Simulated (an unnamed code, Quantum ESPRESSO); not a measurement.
# Complex bands of CsCl, caesium chloride type, lattice constant set to 4.137 Å, part 4 of 4

Wanted: the complex band structure of CsCl, caesium chloride type, lattice constant set to 4.137 Å, as for a tunnel barrier.

Quantum ESPRESSO 7.5; plane-wave DFT, LDA, GBRV ultrasoft pseudopotentials; cross-check by the unnamed code with PAW datasets.

So far. Step 2 (SCF with pw.x): The run needed 7 iterations to bring the estimated error under 1e-09 Ry.

The structure was built from a prototype and need not be the compound's stable phase.

## Step 6: The same in the unnamed code

As a check, the same structure is run in the unnamed code.

Level of this step: plane-wave DFT, LDA, unnamed-code PAW (unnamed code).

File input.yaml:

```yaml
crystal:
  lattice:
    - [4.137, 0.0, 0.0]
    - [0.0, 4.137, 0.0]
    - [0.0, 0.0, 4.137]
  atoms:
    - { symbol: Cs, position: [0.0, 0.0, 0.0] }
    - { symbol: Cl, position: [0.5, 0.5, 0.5] }
kpoints:
  mp_grid: { grid: [6, 6, 6] }
hamiltonian:
  xc: lda
scf:
  occupations: { method: fixed }
  convergence: { dr2_threshold: 1.0e-09 }
output:
  transmission:
    leads: [[0, 0]]
    kpoints: [[0, 0], [0.5, 0], [0.5, 0.5], [0.25, 0]]
    e_range: [-1.92, 7.44]
    de: 0.24
```

Started as:

```console
> dft run input.yaml --threads 2 --pin off --max-ram 4096MiB --backend cpu --events-out ev --progress --plain --runs-dir out
```

Numbers of over 12 decimals in the logs are rounded to 6 here.

What it wrote:

```text
Engine: dft, x86_64-unknown-linux-gnu
Pseudopotentials: kind: paw
Pseudopotential: Cs, paw, valence charge 9, recommended cutoff 420 eV (normal), Cs.paw
Pseudopotential: Cl, paw, valence charge 7, recommended cutoff 420 eV (normal), Cl.paw
Functional definition: SPW92
  exchange = slater_x
  correlation = pw_c
Crystal: 2 atoms, lattice volume = 70.804 Å³
Basis set: ecut = 420 eV, 1357 PW (Γ)
Bands: 12, of which v1, the nominal top of the filled ones, is band 8 counted from 1 (7 counted from 0)
Symmetry: 48 space group operations
Space group: Pm-3m (ITA 221), of the structure as read, at distance tolerance 4.1e-5 Å
k-points: 20 of 216
Non-local potential: Cs, projectors of the file, l = 0: 3, l = 1: 2, l = 2: 2, l = 3: 2
Non-local potential: Cl, projectors of the file, l = 0: 2, l = 1: 2, l = 2: 2
PAW form: soft (Blöchl's): semilocal exchange-correlation on the pseudo side does not see the compensation charge
PAW frozen core: Cs, regenerated for the run's functional, and the local potential with it (the file was generated under x = pbe(κ = 0.804, μ = 0.219515), c = pbe(β = 0.066725))
PAW frozen core: Cl, regenerated for the run's functional, and the local potential with it (the file was generated under x = pbe(κ = 0.804, μ = 0.219515), c = pbe(β = 0.066725))
PAW one-centre angular grid: Cs, 194 points (default); XC on 64 Gauss nodes
PAW one-centre angular grid: Cl, 110 points (default); XC on 64 Gauss nodes
Initial density: superposition of atomic densities (neutral atoms: chi_scale 0, normalization atom), corrected by the library's trained network
Initial wavefunctions: pseudopotential atomic-orbital guess
Functional: x = slater, c = lda
SCF iter   1: F=—  HF=-6552.922176 eV  |F-HF|=—  |Δ(HF+E_count)|=         —  Δρ=5.37e-3  dr2=2.51e-2  ethr=1.77e-3  ⟨swp⟩=5.2  Hψ=1325  notcnv=0  defer=32
preconditioner: auto → none  [insulator: Δε(μ)=4.667 eV  Ē_g=11.817 eV  n_scr=6 (ndim 8)  ℏωp=16.5 eV  f_vac=0.000  ε∞_Penn≈3.0]
SCF iter   2: F=—  HF=-6552.915143 eV  |F-HF|=—  |Δ(HF+E_count)|=   7.03e-3  Δρ=2.51e-3  dr2=2.56e-3  ethr=1.57e-4  ⟨swp⟩=2.4  Hψ=529  notcnv=0  defer=35
SCF iter   3: F=—  HF=-6552.914525 eV  |F-HF|=—  |Δ(HF+E_count)|=   6.17e-4  Δρ=1.03e-3  dr2=5.01e-4  ethr=1.60e-5  ⟨swp⟩=2.0  Hψ=383  notcnv=0  defer=35
SCF iter   4: F=—  HF=-6552.914417 eV  |F-HF|=—  |Δ(HF+E_count)|=   1.08e-4  Δρ=5.25e-5  dr2=9.51e-7  ethr=3.13e-6  ⟨swp⟩=1.5  Hψ=278  notcnv=0  defer=14
SCF iter   5: F=—  HF=-6552.914419 eV  |F-HF|=—  |Δ(HF+E_count)|=   2.04e-6  Δρ=1.69e-5  dr2=8.51e-8  ethr=5.94e-9  ⟨swp⟩=2.3  Hψ=419  notcnv=0  defer=5
SCF iter   6: F=—  HF=-6552.914419 eV  |F-HF|=—  |Δ(HF+E_count)|=   2.46e-9  Δρ=2.34e-6  dr2=6.69e-9  ethr=5.32e-10  ⟨swp⟩=2.5  Hψ=407  notcnv=0  defer=5
SCF iter   7: F=-6552.914419 eV  HF=-6552.914419 eV  |F-HF|=1.78e-10  |Δ(HF+E_count)|=   2.25e-9  Δρ=5.12e-7  dr2=2.67e-10  ethr=6.25e-12  ⟨swp⟩=5.2  Hψ=1077  notcnv=0
SCF 1 converged in 7 iterations: F = -6552.914419 eV  dr2 = 2.67e-10
  greatest PAW one-centre occupation: 0.928 electrons in one spin orbital (limit 2), on the Cs atom at site 0 (counted from 0), in its partial waves of l = 0
transmission: 6 of 24 steps passed
transmission: 12 of 24 steps passed
transmission: 18 of 24 steps passed
transmission: 24 of 24 steps passed
SCF converged after 7 iterations
Free energy (F): -6552.914419 eV
Harris-Foulkes:  -6552.914419 eV  (|F-HF|=1.78e-10)
Internal energy: -6552.914419 eV  (E = F + TS)
E sigma→0 (E₀):  -6552.914419 eV
Fermi energy:    2.646980 eV
--- Per-component energies (eV) ---
  E_band       = -59.858335
  E_kinetic    = 303.572224
  E_local      = -432.992754  (includes V_loc(G=0)·N_el)
  E_nonlocal   = 62.696498
  E_hartree    = 138.506295
  E_xc         = -279.271292
  E_vxc        = -248.798234  (∫ρ·V_xc dr)
  E_paw        = -5528.109534  (= ΣΔE_a)
  E_vpaw       = -21.349091  (= ΣTr[D̂ρ^β])
  E_aug_tail   = 0.000098  (compensation charges beyond the density's cutoff)
  E_ewald      = -817.777002
  E_core_change = 0.461048  (= ΣΔE_core)
  E_smearing   = -0.000000  (= −TS)
  E_closure    = 0.000000  (closes the sum)
  Σ components = -6552.914419   (vs F -6552.914419, Δ=0.00e0)
--- Band table (eV; the first three rows and the last of 20) ---
  k-point 0: bands = [... 4 lower, -3.1781, 2.6470, 2.6470, 2.6470, 7.4466, 7.7984, 7.7984, 12.5623]
  k-point 1: bands = [... 4 lower, -3.1429, 2.2776, 2.5903, 2.5903, 7.9824, 8.0863, 8.4485, 12.3035]
  k-point 2: bands = [... 4 lower, -3.0701, 1.6808, 2.4719, 2.4719, 8.4685, 9.2791, 10.0779, 12.0368]
  k-point 19: bands = [... 4 lower, -3.7232, 1.5228, 1.5228, 1.5228, 10.9412, 10.9412, 10.9412, 12.7174]
--- Transmission ---
  basis      : 145 plane waves across, 6 finite elements along
  points     : 4, as listed
  energies   : 40 from -1.920000 to 7.440000 eV about the Fermi level, 0.240000 eV apart; the leads are filled to 2.399819 eV, and channels, transmission and decay are at 2.400000 eV
  crystal 0  : Cs1Cl1, at the sites [0, 0], period 4.1370 Å: whole cells are its period
    offset         : up to 0.0000 Å between an atom of the period and one for which it stands
    channels       : 0.000000e0 a spin
    conductance    : none, the energies end too early or step too widely for 300 K: set another output.transmission.e_range or a lower de, or, where they end at an eighth of basis.ecutwfc, a higher one
    slowest decay  : 0.3483 /Å at (0.0000, 0.0000)
```

It took 12 s on 2 threads of Intel Xeon Platinum 8375C at 2.90GHz (Ice Lake), shared host; peak memory 0.46 GiB; 23 s of CPU time.

Numbers from this step:

* free energy: -6552.9144 eV
* symmetry operations: 48
* slowest decay at the grid energy nearest mid-gap: 0.3483 Å⁻¹
* peak of the smallest κ at the zone centre: 0.3503 Å⁻¹
* peak of the smallest κ at (1/2, 0): 0.5874 Å⁻¹
* peak of the smallest κ at (1/2, 1/2): 0.3970 Å⁻¹
* peak of the smallest κ at (1/4, 0): 0.4953 Å⁻¹
* valence top, on the run's zero: 2.647 eV

K across = (0, 0) in the cell's reciprocal vectors; values within 0.0025 1/Å of each other count once, columns are sorted by size at each energy, a dash where no further value was kept. Im kz of the slowest decaying states against energy, zero at the highest filled level of the SCF mesh:

| energy (eV) | decay 1 (Å⁻¹) | decay 2 (Å⁻¹) | decay 3 (Å⁻¹) |
| --- | --- | --- | --- |
| -0.96 | 0.579 | 0.600 | 1.34 |
| 0.00 | 0.00286 | 0.557 | 1.23 |
| 0.96 | 0.302 | 0.524 | 0.834 |
| 1.92 | 0.349 | 0.478 | 0.959 |
| 2.88 | 0.335 | 0.417 | 0.835 |
| 4.08 | 0.234 | 0.303 | 0.584 |
| 5.04 | 0.102 | 0.194 | 0.846 |
| 6.00 | 0.778 | 1.14 | - |
| 6.96 | 0.228 | 0.691 | 1.00 |

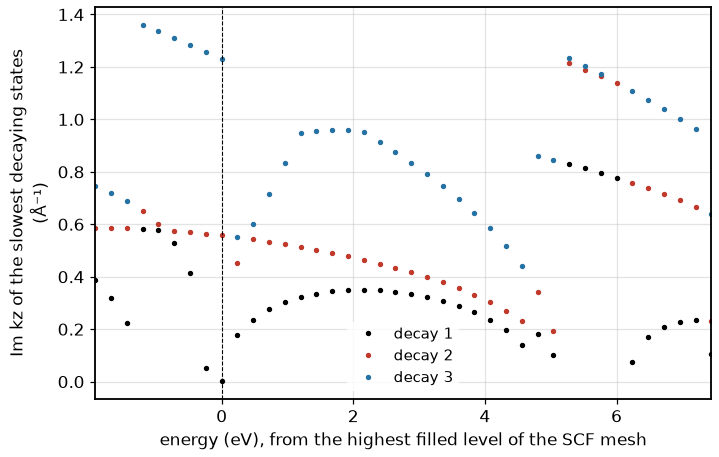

Im kz of the slowest decaying states, plotted against energy.

K across = (0, 0) in the cell's reciprocal vectors. Table of Re kz of states that move upwards by energy, zero at the highest filled level of the SCF mesh:

| energy (eV) | channel 1 (Å⁻¹) | channel 2 (Å⁻¹) | channel 3 (Å⁻¹) |
| --- | --- | --- | --- |
| -1.92 | - | - | - |
| -1.20 | -0.688 | - | - |
| -0.48 | -0.298 | - | - |
| 0.00 | - | - | - |
| 0.24 | - | - | - |
| 0.96 | - | - | - |
| 1.68 | - | - | - |
| 2.40 | - | - | - |
| 3.12 | - | - | - |
| 3.84 | - | - | - |
| 4.56 | - | - | - |
| 5.28 | 0.111 | 0.211 | 0.215 |
| 6.00 | 0.291 | 0.373 | 0.590 |
| 6.72 | 0.405 | 0.527 | - |
| 7.44 | 0.508 | - | - |

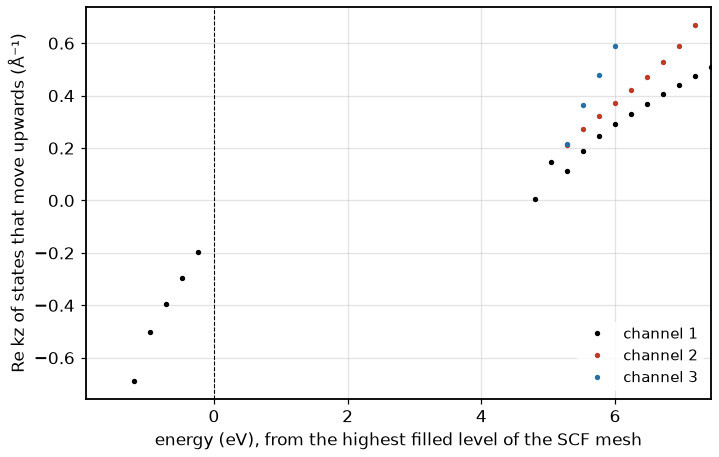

Re kz of states that move upwards against energy.

K across = (1/2, 0) in the cell's reciprocal vectors; values within 0.0025 1/Å of each other count once, columns are sorted by size at each energy, a dash where no further value was kept. Table of Im kz of the slowest decaying states by energy, zero at the highest filled level of the SCF mesh:

| energy (eV) | decay 1 (Å⁻¹) | decay 2 (Å⁻¹) | decay 3 (Å⁻¹) |
| --- | --- | --- | --- |
| -1.92 | 0.343 | 0.756 | 1.00 |
| -1.44 | 0.218 | 0.697 | 0.909 |
| -0.72 | 0.537 | 0.658 | 0.874 |
| -0.24 | 0.0653 | 0.249 | 0.600 |
| 0.00 | 0.253 | 0.355 | 0.640 |
| 0.24 | 0.424 | 0.441 | 0.489 |
| 0.72 | 0.510 | 0.521 | 0.648 |
| 1.44 | 0.571 | 0.653 | 0.668 |
| 1.92 | 0.584 | 0.587 | 0.617 |
| 2.40 | 0.583 | 0.586 | 0.625 |
| 3.12 | 0.529 | 0.562 | 0.573 |
| 3.60 | 0.492 | 0.529 | 0.532 |
| 4.08 | 0.450 | 0.475 | 0.488 |
| 4.80 | 0.368 | 0.378 | 0.386 |
| 5.28 | 0.264 | 0.268 | 0.317 |
| 5.76 | 0.233 | 0.481 | 0.555 |
| 6.24 | 0.448 | 0.489 | 0.513 |
| 6.96 | 0.160 | 0.362 | 0.384 |
| 7.44 | 0.221 | 0.237 | 0.260 |

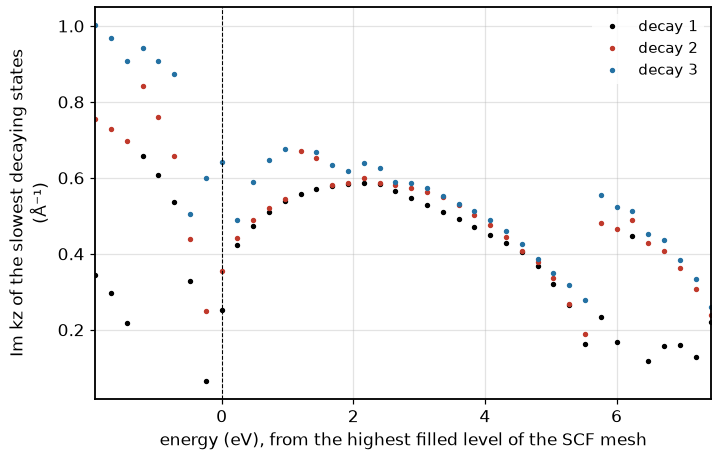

Im kz of the slowest decaying states against energy.

K across = (1/2, 1/2) in the cell's reciprocal vectors; values within 0.0025 1/Å of each other count once, columns are sorted by size at each energy, a dash where no further value was kept. The Im kz of the slowest decaying states by energy, zero at the highest filled level of the SCF mesh:

| energy (eV) | decay 1 (Å⁻¹) | decay 2 (Å⁻¹) | decay 3 (Å⁻¹) |
| --- | --- | --- | --- |
| -1.92 | 0.433 | 0.450 | 0.560 |
| -1.44 | 0.283 | 0.307 | 0.562 |
| -0.72 | 0.558 | - | - |
| -0.24 | 0.247 | 0.551 | 1.49 |
| 0.00 | 0.0984 | 0.350 | 0.547 |
| 0.24 | 0.211 | 0.418 | 0.541 |
| 0.72 | 0.309 | 0.510 | 0.528 |
| 1.44 | 0.373 | 0.503 | 0.598 |
| 1.92 | 0.391 | 0.482 | 0.640 |
| 2.40 | 0.397 | 0.458 | 0.674 |
| 3.12 | 0.387 | 0.414 | 0.720 |
| 3.60 | 0.370 | 0.378 | 0.755 |
| 4.08 | 0.336 | 0.342 | 0.838 |
| 4.80 | 0.252 | 0.276 | 0.805 |
| 5.28 | 0.168 | 0.203 | 0.764 |
| 5.76 | 0.717 | 1.47 | - |
| 6.24 | 0.662 | 1.42 | 1.49 |
| 6.96 | 0.553 | 1.35 | 1.41 |
| 7.44 | 0.440 | 1.30 | 1.36 |

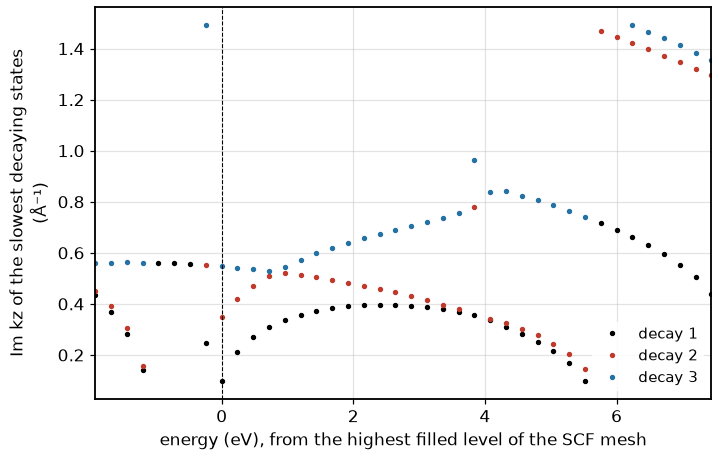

Im kz of the slowest decaying states, plotted against energy.

K across = (1/4, 0) in the cell's reciprocal vectors; values within 0.0025 1/Å of each other count once, columns are sorted by size at each energy, a dash where no further value was kept. Table of Im kz of the slowest decaying states by energy, zero at the highest filled level of the SCF mesh:

| energy (eV) | decay 1 (Å⁻¹) | decay 2 (Å⁻¹) | decay 3 (Å⁻¹) |
| --- | --- | --- | --- |
| -1.92 | 0.507 | 0.640 | 0.857 |
| -1.20 | 0.448 | 0.492 | 0.802 |
| -0.48 | 0.293 | 0.319 | 0.658 |
| 0.00 | 0.228 | 0.496 | 0.653 |
| 0.24 | 0.342 | 0.565 | 0.766 |
| 0.96 | 0.457 | 0.690 | 0.713 |
| 1.68 | 0.492 | 0.621 | 0.732 |
| 2.40 | 0.490 | 0.567 | 0.731 |
| 3.12 | 0.455 | 0.533 | 0.707 |
| 3.84 | 0.396 | 0.500 | 0.665 |
| 4.56 | 0.314 | 0.455 | 0.603 |
| 5.28 | 0.177 | 0.379 | 0.515 |
| 6.00 | 0.0970 | 0.349 | 0.399 |
| 6.72 | 0.146 | 0.351 | 0.536 |
| 7.44 | 0.339 | 0.415 | 1.31 |

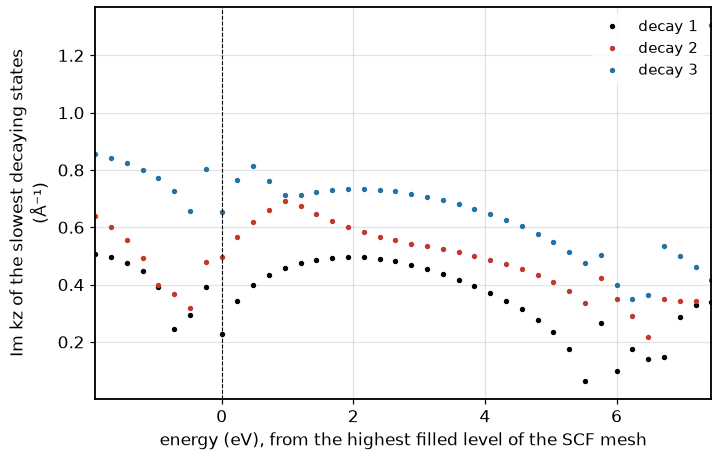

Im kz of the slowest decaying states against energy.

## Step 7: The arithmetic

T falls as exp(−2κd). With κ = 0.349 1/Å, 10 Å of barrier pass exp(−2 × 0.349 × 10) = 9.3e-4 of that channel, interfaces aside.

## Step 8: Results

* gap on the SCF mesh: 4.80 eV
* smallest κ at mid-gap among the four k points, at the zone centre: 0.349 Å⁻¹
* peak of the smallest κ in the stop band at the zone centre: 0.351 Å⁻¹
* peak of the smallest κ in the stop band at (1/2, 0): 0.587 Å⁻¹
* peak of the smallest κ in the stop band at (1/2, 1/2): 0.398 Å⁻¹
* peak of the smallest κ in the stop band at (1/4, 0): 0.496 Å⁻¹
* energy of the peak at the zone centre, over the highest filled level: 2.16 eV
* peak at the zone centre by the unnamed code: 0.350 Å⁻¹

**Reading.** With a gap of 4.80 eV on the mesh, the smallest κ at mid-gap among the four k points, at the zone centre is 0.349 Å⁻¹ (LDA, GBRV ultrasoft). For a barrier with the Fermi level at mid-gap the slowest state found, at the zone centre, loses a factor of ten in probability every 3.3 Å or so. Stop bands away from the zone centre are mostly wider than the gap, so their peaks can lie above the conduction bottom. At the zone centre pwcond's peak is 0.351 and the unnamed code's 0.350 1/Å, 0 % apart. A semilocal gap is too small, often by a third to a half and by more in narrow-gap crystals, so real barriers decay faster. Spin-orbit coupling is left out; depending on the atoms that carry the levels of interest, it can split and shift them by tens to hundreds of meV.

[Logs are printed without paths, hosts, clocks, repeated set-up lines and the standing remarks that a program may print on its own settings, such as how far it seeks lower states.]

[Hosts, paths, dates, database ids (printed as entryN), source tags and the programs' standing remarks are cut or masked in the printed files.]

[Maps of the electrostatic potential energy from the unnamed code leave out the sawtooth potential of an applied field or a dipole correction, so their vacuum need not be flat; planar profiles and work functions include it.]
